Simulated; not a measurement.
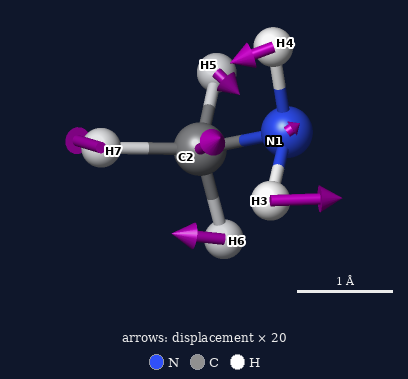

This is a relaxation of CH5N. The starting structure is drawn; purple arrows show the displacements, 20 times their true length. The two geometries are superimposed by the best rigid fit.

A ball-and-stick model, seen from a free direction.

It is one of the separated products of a reaction.

Level of theory: RKS PBE0-D4/def2-TZVP. (force threshold 0.005 eV/Å; at most 200 steps)

> What did the optimiser do to the structure, and how much energy did it gain?

After 5 geometry steps the energy has fallen by 0.032 eV. The largest force component goes from 1.1 to 0.0017 eV/Å. H7 moves most after the best rigid fit: 0.042 Å. By element the largest moves are H 0.042 Å, C 0.031 Å, N 0.008 Å. Some distances before and after: N1–C2 1.478 → 1.453 Å, C2–H7 1.090 → 1.100 Å, N1–H3 1.019 → 1.012 Å. Among the angles between lasting bonds that change: N1–C2–H7 111.1° → 115.4°, H6–C2–H7 111.1° → 107.7°.

Cost: the PBE0-D4/def2-TZVP relaxation behind this (7 atoms in its input) took 1.6 s (wall time) on 8 threads of Arm Neoverse V2. The command was `dft run in.yaml --threads 8 --pin off --events-out ev --progress --plain --max-ram 19148MiB`. The host was shared, and the program was a development build.
